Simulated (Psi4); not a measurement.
# Run report: CH4Si, property calculation

The run: property calculation of CH4Si. Method and program: wB97M-V/cc-pVTZ, RKS (Psi4 1.11).

The geometry comes from this level: PBE0-D4/def2-TZVP.

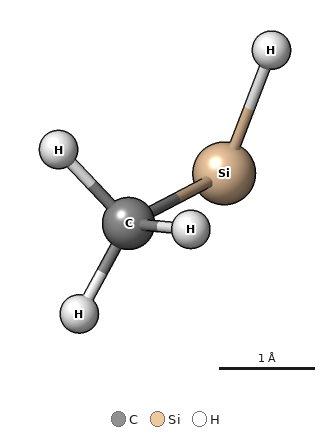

Figure 1. The input geometry (ball-and-stick view, seen at a tilt). Bond lengths as drawn: C–H 1.09 to 1.10 Å, C–Si 1.89 Å and H–Si 1.53 Å.

### Key numbers

| quantity | value |
| --- | --- |
| outcome | converged |
| total energy | −329.912126 hartree |
| basis functions | 120 |
| HOMO | −8.37 eV |
| LUMO | −0.49 eV |
| dipole moment | 0.99 D |
| hardware | 1 thread of Intel Xeon (Granite Rapids), 64 GiB of memory available, shared host |
| wall time | 35 s |
| peak memory | 1.1 GiB |

### Notes

Settings noted for this run: scf_conv set to 0.001 (from 0.01). These settings are looser than, or depart from, a standard set-up, so the numbers are not reference values for this system.

### Input (job.dat)
```
memory 1.6 GB

molecule system {
  C     -0.17668939    -0.69163976    -0.69976558
  Si     1.73344577     0.39646454     2.12083963
  H     -2.18622415    -0.77497668    -0.19313001
  H      0.40629112    -2.52391821    -1.44186103
  H     -0.04535343     0.72187538    -2.21249135
  H      0.26871905     2.87238371     2.42640834
  units bohr
  symmetry c1
}

set puream true
set scf_type pk
set dft_radial_points 99
set dft_spherical_points 590
set d_convergence 0.001
set e_convergence 0.001

e, wfn = energy('wb97m-v/cc-pVTZ', return_wfn=True)
oeprop(wfn, 'DIPOLE', 'QUADRUPOLE', 'MULLIKEN_CHARGES', 'LOWDIN_CHARGES')
```

Command:
```bash
psi4 -n 1 job.dat job.out
```

### Output
```
Psi4 1.11 release

   => Loading Basis Set <=

    Name: CC-PVTZ
    Role: ORBITAL
    Keyword: BASIS

         ---------------------------------------------------------
                                   SCF
                              RKS Reference
                        1 Threads,   1525 MiB Core
         ---------------------------------------------------------

  ==> Geometry <==

    Molecular point group: c1
    Full point group: C1

    Geometry (in Bohr), charge = 0, multiplicity = 1:

       Center              X                  Y                   Z               Mass
    ------------   -----------------  -----------------  -----------------  -----------------
         C           -1.194850494774    -0.761850669592    -1.824673291881    12.000000000000
         SI           0.715284665226     0.326253630408     0.995931918119    27.976926534650
         H           -3.204385254774    -0.845187589592    -1.318037721881     1.007825032230
         H           -0.611869984774    -2.594129119592    -2.566768741881     1.007825032230
         H           -1.063514534774     0.651664470408    -3.337399061881     1.007825032230
         H           -0.749442054774     2.802172800408     1.301500628119     1.007825032230

  Running in c1 symmetry.

  Rotational constants: A =      3.11498  B =      0.41558  C =      0.39296 [cm^-1]
  Rotational constants: A =  93384.65130  B =  12458.69114  C =  11780.53203 [MHz]
  Nuclear repulsion =   48.603693730984361

  Charge       = 0
  Multiplicity = 1
  Electrons    = 24
  Nalpha       = 12
  Nbeta        = 12

  ==> Algorithm <==

  SCF Algorithm Type is PK.
  DIIS enabled.
  MOM disabled.
  Fractional occupation disabled.
  Guess Type is SAD.
  Energy threshold   = 1.00e-03
  Density threshold  = 1.00e-03
  Integral threshold = 1.00e-12

  ==> Primary Basis <==

  Basis Set: CC-PVTZ
    Blend: CC-PVTZ
    Number of shells: 46
    Number of basis functions: 120
    Number of Cartesian functions: 134
    Spherical Harmonics?: true
    Max angular momentum: 3

  ==> DFT Potential <==

   => LibXC <=

    Version 7.1.2

   => Composite Functional: WB97M-V <=

    wB97M-V Hyb-GGA Exchange-Correlation Functional

    Deriv               =              1
    GGA                 =           TRUE
    Meta                =           TRUE

    Exchange Hybrid     =           TRUE
    MP2 Hybrid          =          FALSE

   => Exchange-Correlation Functionals <=

    1.0000   wB97M-V exchange-correlation functional

   => Exact (HF) Exchange <=

    0.8500            HF,LR [omega = 0.3000]
    0.1500               HF

   => LibXC Density Thresholds  <==

    XC_HYB_MGGA_XC_WB97M_V:  1.00E-13

   => VV10 Non-Local Parameters <=

    VV10 B              =     6.0000E+00
    VV10 C              =     1.0000E-02

   => Molecular Quadrature <=

    Radial Scheme          =       TREUTLER
    Pruning Scheme         =           NONE
    Nuclear Scheme         =       TREUTLER

    Blocking Scheme        =         OCTREE
    BS radius alpha        =              1
    Pruning alpha          =              1
    Radial Points          =             99
    Spherical Points       =            590
    Total Points           =         334329
    Total Blocks           =           2441
    Max Points             =            256
    Max Functions          =            120
    Weights Tolerance      =       1.00E-15

  ==> Integral Setup <==

  Using in-core PK algorithm.
   Calculation information:
      Number of atoms:                   6
      Number of AO shells:              46
      Number of primitives:            118
      Number of atomic orbitals:       134
      Number of basis functions:       120

      Integral cutoff                 1.00e-12
      Number of threads:                 1

  Performing in-core PK
  Using 79072290 doubles for integral storage.
  We computed 579701 shell quartets total.
  Whereas there are 584821 unique shell quartets.

  Computing range-separated integrals for PK
  We computed 579701 wK shell quartets total.
  Whereas there are 584821 wK unique shell quartets.

  ==> DiskJK: Disk-Based J/K Matrices <==

    J tasked:                  Yes
    K tasked:                  Yes
    wK tasked:                 Yes
    Omega:               3.000E-01
    Memory [MiB]:             1029
    Schwarz Cutoff:          1E-12

  Cached 4.2% of DFT collocation blocks in 0.116 [GiB].

  Minimum eigenvalue in the overlap matrix is 1.7967208033E-03.
  Reciprocal condition number of the overlap matrix is 2.6552830812E-04.
    Using symmetric orthogonalization.

  ==> Pre-Iterations <==

  SCF Guess: Superposition of Atomic Densities via on-the-fly atomic UHF (no occupation information).

   -------------------------
    Irrep   Nso     Nmo
   -------------------------
     A        120     120
   -------------------------
    Total     120     120
   -------------------------

  ==> Iterations <==

                        Total Energy        Delta E     RMS |[F,P]|

   @RKS iter SAD:  -329.26438176169660   -3.29264e+02   0.00000e+00
   @RKS iter   1:  -329.77041999441639   -5.06038e-01   4.56227e-03 DIIS/ADIIS
   @RKS iter   2:  -329.82517581820071   -5.47558e-02   3.41547e-03 DIIS/ADIIS
   @RKS iter   3:  -329.91145374116411   -8.62779e-02   2.67834e-04 DIIS/ADIIS
   @RKS iter   4:  -329.91212556929946   -6.71828e-04   6.93197e-05 DIIS
  Energy and wave function converged.

  ==> Post-Iterations <==

   Electrons on quadrature grid:
      Ntotal   =   23.9999982588 ; deviation = -1.741e-06

    Orbital Energies [Eh]
    ---------------------

    Doubly Occupied:

       1A    -66.426811     2A    -10.325141     3A     -5.446759
       4A     -3.765948     5A     -3.758160     6A     -3.755410
       7A     -0.818179     8A     -0.580819     9A     -0.510408
      10A     -0.504679    11A     -0.403163    12A     -0.307578

    Virtual:

      13A     -0.017920    14A      0.085917    15A      0.137932
      16A      0.161136    17A      0.162532    18A      0.168106
      19A      0.267114    20A      0.279578    21A      0.296863
      22A      0.308143    23A      0.309406    24A      0.326819
      25A      0.348515    26A      0.381489    27A      0.400006
      28A      0.405202    29A      0.439318    30A      0.519622
      31A      0.526492    32A      0.540793    33A      0.575034
      34A      0.634689    35A      0.733757    36A      0.759421
      37A      0.765561    38A      0.858443    39A      0.905154
      40A      0.952369    41A      0.965331    42A      0.977721
      43A      1.001566    44A      1.012533    45A      1.058457
      46A      1.068264    47A      1.080954    48A      1.114953
      49A      1.176995    50A      1.220295    51A      1.273520
      52A      1.274983    53A      1.287065    54A      1.313414
      55A      1.316807    56A      1.371903    57A      1.382797
      58A      1.409389    59A      1.441675    60A      1.507099
      61A      1.516517    62A      1.560617    63A      1.630165
      64A      1.635949    65A      2.203054    66A      2.226246
      67A      2.282220    68A      2.336811    69A      2.342909
      70A      2.437036    71A      2.510396    72A      2.781503
      73A      2.791616    74A      2.824725    75A      2.864821
      76A      2.953803    77A      2.985001    78A      3.054587
      79A      3.076297    80A      3.083822    81A      3.133446
      82A      3.146434    83A      3.339064    84A      3.350342
      85A      3.379924    86A      3.404302    87A      3.485273
      88A      3.496331    89A      3.500101    90A      3.501136
      91A      3.553892    92A      3.590567    93A      3.604751
      94A      3.766240    95A      3.799352    96A      3.800746
      97A      3.904258    98A      3.932449    99A      3.957711
     100A      4.023179   101A      4.026736   102A      4.077602
     103A      4.131577   104A      4.164372   105A      4.185462
     106A      4.305996   107A      4.528453   108A      4.681757
     109A      4.709533   110A      4.777994   111A      4.941805
     112A      5.048167   113A      5.086995   114A      5.107654
     115A      5.188489   116A      5.252807   117A      5.291628
     118A      5.831736   119A      5.845114   120A     12.494719

    Final Occupation by Irrep:
              A
    DOCC [    12 ]
    NA   [    12 ]
    NB   [    12 ]

  @RKS Final Energy:  -329.91212556929946

   => Energetics <=

    Nuclear Repulsion Energy =             48.6036937309843609
    One-Electron Energy =                -550.9953817177396331
    Two-Electron Energy =                 192.9693594379472472
    DFT Exchange-Correlation Energy =     -20.5886879207446007
    Empirical Dispersion Energy =           0.0000000000000000
    VV10 Nonlocal Energy =                  0.0988909002531837
    Total Energy =                       -329.9121255692994623

Computation Completed

Properties will be evaluated at   0.000000,   0.000000,   0.000000 [a0]

Properties computed using the SCF density matrix

 Multipole Moments:

 ------------------------------------------------------------------------------------
     Multipole            Electronic (a.u.)      Nuclear  (a.u.)        Total (a.u.)
 ------------------------------------------------------------------------------------

 L = 1.  Multiply by 2.5417464519 to convert [e a0] to [Debye]
 Dipole X            :          2.5549414           -2.7843295           -0.2293881
 Dipole Y            :         -0.0958229            0.0109674           -0.0848556
 Dipole Z            :          2.6210697           -2.9256978           -0.3046281
 Magnitude           :                                                    0.3906631

 ------------------------------------------------------------------------------------

	total time  =         34 seconds =       0.57 minutes

Properties will be evaluated at   0.000000,   0.000000,   0.000000 [a0]
OEProp: No title given, name of density matrix used for the following properties is 'SCF density'

 Multipole Moments:

 ------------------------------------------------------------------------------------
     Multipole            Electronic (a.u.)      Nuclear  (a.u.)        Total (a.u.)
 ------------------------------------------------------------------------------------

 L = 1.  Multiply by 2.5417464519 to convert [e a0] to [Debye]
 Dipole X            :          2.5549414           -2.7843295           -0.2293881
 Dipole Y            :         -0.0958229            0.0109674           -0.0848556
 Dipole Z            :          2.6210697           -2.9256978           -0.3046281
 Magnitude           :                                                    0.3906631

 L = 2.  Multiply by 1.3450342976 to convert [e a0^2] to [Debye ang]
 Quadrupole XX       :        -44.6774132           28.0640527          -16.6133606
 Quadrupole XY       :         -9.0451068           10.2313406            1.1862338
 Quadrupole XZ       :        -33.0069511           31.4225208           -1.5844303
 Quadrupole YY       :        -37.4366279           20.6933656          -16.7432622
 Quadrupole YZ       :        -22.7348636           22.1344250           -0.6004386
 Quadrupole ZZ       :        -71.3943500           55.0205827          -16.3737673
 Traceless XX        :          6.4920505           -6.5286143           -0.0365639
 Traceless YY        :         13.7328358          -13.8993014           -0.1664655
 Traceless ZZ        :        -20.2248863           20.4279157            0.2030294

 ------------------------------------------------------------------------------------
  Mulliken Charges: (a.u.)
   Center  Symbol    Alpha    Beta     Spin     Total
       1     C     3.21417  3.21417  0.00000 -0.42834
       2    SI     6.93272  6.93272  0.00000  0.13457
       3     H     0.44315  0.44315  0.00000  0.11370
       4     H     0.44528  0.44528  0.00000  0.10944
       5     H     0.44327  0.44327  0.00000  0.11347
       6     H     0.52142  0.52142  0.00000 -0.04284

   Total alpha = 12.00000, Total beta = 12.00000, Total charge =  0.00000

  Lowdin Charges: (a.u.)
   Center  Symbol    Alpha    Beta     Spin     Total
       1     C     3.02387  3.02387  0.00000 -0.04775
       2    SI     6.85416  6.85416  0.00000  0.29169
       3     H     0.51318  0.51318  0.00000 -0.02636
       4     H     0.52120  0.52120  0.00000 -0.04240
       5     H     0.51303  0.51303  0.00000 -0.02606
       6     H     0.57456  0.57456  0.00000 -0.14912

  Total alpha = 12.00000, Total beta = 12.00000, Total charge =  0.00000

    Psi4 run time: 0:00:33.82
```

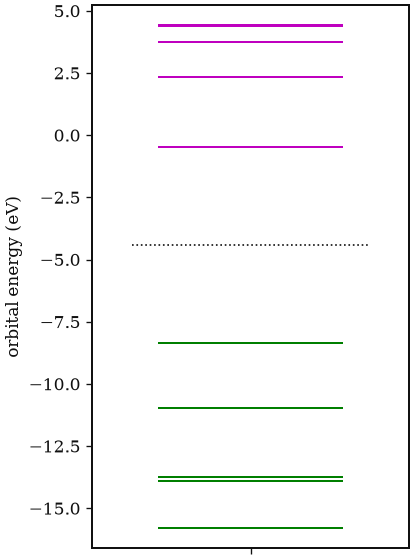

Figure 2. Orbital energies near the frontier; the dotted line parts filled from empty levels, and levels within 0.02 eV of each other stand side by side. Highest filled −8.37 eV, lowest empty −0.49 eV, 7.88 eV apart.
